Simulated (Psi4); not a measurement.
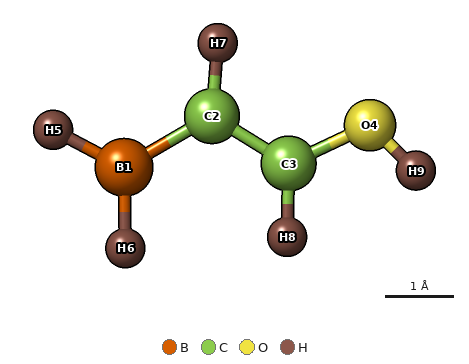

*The structure (ball-and-stick view, seen at a tilt; atoms are numbered from 1 in the order of the input).*

Bond lengths as drawn: B–C 1.51 Å, B–H 1.20 Å, C–C 1.35 Å, C–H 1.09 Å, C–O 1.34 Å and H–O 0.96 Å.

Run report: C₂H₅BO, single-point calculation

System: C₂H₅BO, SMILES BC=CO.
Method: r2SCAN/6-31G*, RKS (Psi4 1.11).

The geometry comes from this level: PBE0-D4/def2-TZVP.

Input (job.dat):
```
memory 1.6 GB

molecule m {
  0 1
  B     -0.282800     0.909000    -1.314600
  C      0.540200     0.034200    -0.399500
  C     -0.034800    -0.431600     0.724200
  O      0.600200    -1.212400     1.603600
  H      0.160100     1.360100    -2.331100
  H     -1.418300     1.160500    -1.013000
  H      1.573400    -0.248500    -0.585700
  H     -1.067600    -0.181900     0.964200
  H      0.018100    -1.435700     2.334900
  units angstrom
  symmetry c1
}

set basis 6-31G*
set scf_type df
set guess sap

energy_value, wavefunction = energy('r2scan', return_wfn=True)
print_variables()
```

Run on 1 thread of AMD EPYC (Zen 5), 16 GiB of memory available, shared host.

Launch command:
```bash
psi4 job.dat job.out -n 1
```

Log:
```
Psi4 1.11 release

   => Loading Basis Set <=

    Name: 6-31G*
    Role: ORBITAL
    Keyword: BASIS

         ---------------------------------------------------------
                                   SCF
                              RKS Reference
                        1 Threads,   1525 MiB Core
         ---------------------------------------------------------

  ==> Geometry <==

    Molecular point group: c1
    Full point group: C1

    Geometry (in Angstrom), charge = 0, multiplicity = 1:

       Center              X                  Y                   Z               Mass
    ------------   -----------------  -----------------  -----------------  -----------------
         B           -0.493555982678     1.149777105561    -1.572210907657    11.009305360000
         C            0.329444017322     0.274977105561    -0.657110907657    12.000000000000
         C           -0.245555982678    -0.190822894439     0.466589092343    12.000000000000
         O            0.389444017322    -0.971622894439     1.345989092343    15.994914619570
         H           -0.050655982678     1.600877105561    -2.588710907657     1.007825032230
         H           -1.629055982678     1.401277105561    -1.270610907657     1.007825032230
         H            1.362644017322    -0.007722894439    -0.843310907657     1.007825032230
         H           -1.278355982678     0.058877105561     0.706589092343     1.007825032230
         H           -0.192655982678    -1.194922894439     2.077289092343     1.007825032230

  Running in c1 symmetry.

  Rotational constants: A =      1.47159  B =      0.14427  C =      0.13139 [cm^-1]
  Rotational constants: A =  44117.21530  B =   4325.06277  C =   3938.90901 [MHz]
  Nuclear repulsion =  101.853082243074809

  Charge       = 0
  Multiplicity = 1
  Electrons    = 30
  Nalpha       = 15
  Nbeta        = 15

  ==> Algorithm <==

  SCF Algorithm Type is DF.
  DIIS enabled.
  MOM disabled.
  Fractional occupation disabled.
  Guess Type is SAP.
  Energy threshold   = 1.00e-06
  Density threshold  = 1.00e-06
  Integral threshold = 1.00e-12

  ==> Primary Basis <==

  Basis Set: 6-31G*
    Blend: 6-31G*
    Number of shells: 34
    Number of basis functions: 70
    Number of Cartesian functions: 70
    Spherical Harmonics?: false
    Max angular momentum: 2

  ==> DFT Potential <==

   => LibXC <=

    Version 7.1.2

   => Composite Functional: R2SCAN <=

    r2SCAN Meta-GGA XC Functional  (0.1021/acs.jpclett.0c02405)

    Deriv               =              1
    GGA                 =           TRUE
    Meta                =           TRUE

    Exchange Hybrid     =          FALSE
    MP2 Hybrid          =          FALSE

   => Exchange Functionals <=

    1.0000   XC_MGGA_X_R2SCAN

   => Correlation Functionals <=

    1.0000   XC_MGGA_C_R2SCAN

   => LibXC Density Thresholds  <==

    XC_MGGA_C_R2SCAN:  1.00E-15
    XC_MGGA_X_R2SCAN:  1.00E-11

   => Molecular Quadrature <=

    Radial Scheme          =       TREUTLER
    Pruning Scheme         =           NONE
    Nuclear Scheme         =       TREUTLER

    Blocking Scheme        =         OCTREE
    BS radius alpha        =              1
    Pruning alpha          =              1
    Radial Points          =             75
    Spherical Points       =            302
    Total Points           =         193415
    Total Blocks           =           1500
    Max Points             =            256
    Max Functions          =             70
    Weights Tolerance      =       1.00E-15

   => Loading Basis Set <=

    Name: (6-31G* AUX)
    Role: JKFIT
    Keyword: DF_BASIS_SCF

  ==> Integral Setup <==

  DFHelper Memory: AOs need 0.019 GiB; user supplied 0.270 GiB.
  SCF_SUBTYPE=INCORE selected. In-core MEM_DF algorithm will be used.
  Using in-core AOs.

  ==> MemDFJK: Density-Fitted J/K Matrices <==

    J tasked:                   Yes
    K tasked:                    No
    wK tasked:                   No
    Memory [MiB]:               276
    Algorithm:                 Core
    Schwarz Cutoff:           1E-12
    Mask sparsity (%):       0.6939
    Fitting Condition:        1E-10

   => Auxiliary Basis Set <=

  Basis Set: (6-31G* AUX)
    Blend: CC-PVDZ-JKFIT
    Number of shells: 141
    Number of basis functions: 449
    Number of Cartesian functions: 449
    Spherical Harmonics?: false
    Max angular momentum: 3

  Cached 100.0% of DFT collocation blocks in 0.848 [GiB].

  Minimum eigenvalue in the overlap matrix is 3.6043310615E-03.
  Reciprocal condition number of the overlap matrix is 5.2975110794E-04.
    Using symmetric orthogonalization.

  ==> Pre-Iterations <==

  ==> SAP guess <==

   => Molecular Quadrature <=

    Radial Scheme          =       TREUTLER
    Pruning Scheme         =           NONE
    Nuclear Scheme         =       TREUTLER

    Blocking Scheme        =         OCTREE
    BS radius alpha        =              1
    Pruning alpha          =              1
    Radial Points          =             75
    Spherical Points       =            302
    Total Points           =         193415
    Total Blocks           =           1501
    Max Points             =            256
    Max Functions          =             70
    Weights Tolerance      =       1.00E-15

   -------------------------------------------------------
    Irrep   Nso     Nmo     Nalpha   Nbeta   Ndocc  Nsocc
   -------------------------------------------------------
     A         70      70      15      15      15       0
   -------------------------------------------------------
    Total      70      70      15      15      15       0
   -------------------------------------------------------

  ==> Iterations <==

                           Total Energy        Delta E     RMS |[F,P]|

   @DF-RKS iter   1:  -177.85868043491868   -1.77859e+02   2.11094e-02 DIIS/ADIIS
   @DF-RKS iter   2:  -174.91640478356524    2.94228e+00   3.11687e-02 DIIS/ADIIS
   @DF-RKS iter   3:  -179.02699810756229   -4.11059e+00   6.99509e-03 DIIS/ADIIS
   @DF-RKS iter   4:  -179.04991716395307   -2.29191e-02   6.57399e-03 DIIS/ADIIS
   @DF-RKS iter   5:  -179.12844544130539   -7.85283e-02   1.82277e-03 DIIS/ADIIS
   @DF-RKS iter   6:  -179.13521151818659   -6.76608e-03   9.48600e-04 DIIS/ADIIS
   @DF-RKS iter   7:  -179.13789420681516   -2.68269e-03   1.96448e-04 DIIS/ADIIS
   @DF-RKS iter   8:  -179.13798878484695   -9.45780e-05   5.22555e-05 DIIS
   @DF-RKS iter   9:  -179.13799764796684   -8.86312e-06   6.49740e-06 DIIS
   @DF-RKS iter  10:  -179.13799776716945   -1.19203e-07   7.92963e-07 DIIS
  Energy and wave function converged.

  ==> Post-Iterations <==

   Electrons on quadrature grid:
      Ntotal   =   30.0000213088 ; deviation = 2.131e-05

    Orbital Energies [Eh]
    ---------------------

    Doubly Occupied:

       1A    -19.037777     2A    -10.130493     3A    -10.016593
       4A     -6.603048     5A     -1.060598     6A     -0.731703
       7A     -0.576956     8A     -0.536285     9A     -0.439299
      10A     -0.411750    11A     -0.384156    12A     -0.335941
      13A     -0.301002    14A     -0.277597    15A     -0.231165

    Virtual:

      16A     -0.064490    17A      0.047688    18A      0.055618
      19A      0.132450    20A      0.141612    21A      0.193769
      22A      0.218819    23A      0.253277    24A      0.280245
      25A      0.394867    26A      0.456670    27A      0.478863
      28A      0.488753    29A      0.540851    30A      0.576153
      31A      0.592209    32A      0.624835    33A      0.672188
      34A      0.755035    35A      0.841595    36A      0.873441
      37A      0.904253    38A      0.910269    39A      0.925761
      40A      0.943443    41A      0.982706    42A      1.007984
      43A      1.135821    44A      1.199987    45A      1.206269
      46A      1.257708    47A      1.259243    48A      1.383803
      49A      1.495900    50A      1.502580    51A      1.700655
      52A      1.727766    53A      1.735136    54A      1.783414
      55A      1.879872    56A      1.965018    57A      2.010452
      58A      2.090996    59A      2.289907    60A      2.324086
      61A      2.418392    62A      2.523340    63A      2.531036
      64A      2.777033    65A      2.881563    66A      3.021792
      67A      3.588152    68A      3.839699    69A      4.272802
      70A      4.489686

    Final Occupation by Irrep:
              A
    DOCC [    15 ]
    NA   [    15 ]
    NB   [    15 ]

  @DF-RKS Final Energy:  -179.13799776716945

   => Energetics <=

    Nuclear Repulsion Energy =            101.8530822430748088
    One-Electron Energy =                -443.3700305793340135
    Two-Electron Energy =                 187.6063021301919491
    DFT Exchange-Correlation Energy =     -25.2273515611021999
    Empirical Dispersion Energy =           0.0000000000000000
    VV10 Nonlocal Energy =                  0.0000000000000000
    Total Energy =                       -179.1379977671694519

Computation Completed

Properties will be evaluated at   0.000000,   0.000000,   0.000000 [a0]

Properties computed using the SCF density matrix

 Multipole Moments:

 ------------------------------------------------------------------------------------
     Multipole            Electronic (a.u.)      Nuclear  (a.u.)        Total (a.u.)
 ------------------------------------------------------------------------------------

 L = 1.  Multiply by 2.5417464519 to convert [e a0] to [Debye]
 Dipole X            :          0.8233535           -1.2037168           -0.3803633
 Dipole Y            :         -1.2173991            0.6410200           -0.5763791
 Dipole Z            :          1.4754551           -0.2929590            1.1824961
 Magnitude           :                                                    1.3693744

 ------------------------------------------------------------------------------------

	total time  =          8 seconds =       0.13 minutes

  Variable Map:
  ----------------------------------------------------------------------------
  "CURRENT ENERGY"              =>    -179.137997767169
  "CURRENT REFERENCE ENERGY"    =>    -179.137997767169
  "DD SOLVATION ENERGY"         =>       0.000000000000
  "DFT FUNCTIONAL TOTAL ENERGY" =>    -179.137997767169
  "DFT TOTAL ENERGY"            =>    -179.137997767169
  "DFT VV10 ENERGY"             =>       0.000000000000
  "DFT XC ENERGY"               =>     -25.227351561102
  "GRID ELECTRONS ALPHA"        =>      15.000010654394
  "GRID ELECTRONS BETA"         =>      15.000010654394
  "GRID ELECTRONS TOTAL"        =>      30.000021308789
  "NUCLEAR REPULSION ENERGY"    =>     101.853082243075
  "ONE-ELECTRON ENERGY"         =>    -443.370030579334
  "PCM POLARIZATION ENERGY"     =>       0.000000000000
  "PE ENERGY"                   =>       0.000000000000
  "SCF ITERATION ENERGY"        =>    -179.137997767169
  "SCF ITERATIONS"              =>      10.000000000000
  "SCF TOTAL ENERGY"            =>    -179.137997767169
  "TWO-ELECTRON ENERGY"         =>     187.606302130192
  "XC GRID RADIAL POINTS"       =>      75.000000000000
  "XC GRID SPHERICAL POINTS"    =>     302.000000000000
  "XC GRID TOTAL POINTS"        =>  193415.000000000000

  Array Variable Map:
  ----------------------------------------------------------------------------
  "CURRENT DIPOLE"              =>      -0.380363305010 ... 1.182496134734 1 by 3
  "SCF DIPOLE"                  =>      -0.380363305010 ... 1.182496134734 1 by 3
  "SCF TOTAL ENERGIES"          =>    -177.858680434919 ... -179.137997767169 1 by 10

    Psi4 run time: 0:00:07.86
```

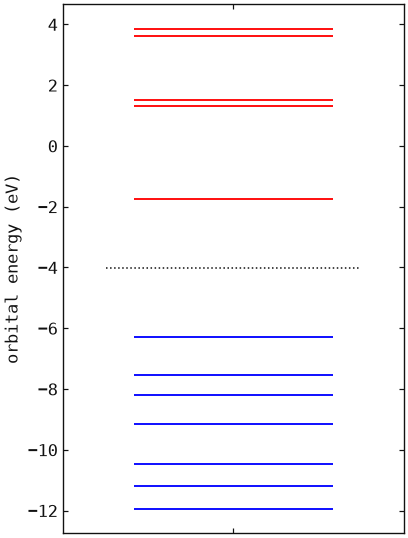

*Orbital energies near the frontier; the dotted line parts filled from empty levels, and levels within 0.02 eV of each other stand side by side.*

Highest filled −6.29 eV, lowest empty −1.75 eV, 4.54 eV apart.

Results in brief:

| quantity | value |
| --- | --- |
| outcome | converged |
| total energy | −179.137998 hartree |
| basis functions | 70 |
| HOMO | −6.29 eV |
| LUMO | −1.75 eV |
| dipole moment | 3.48 D |
| wall time | 9 s |
| peak memory | 1.1 GiB |
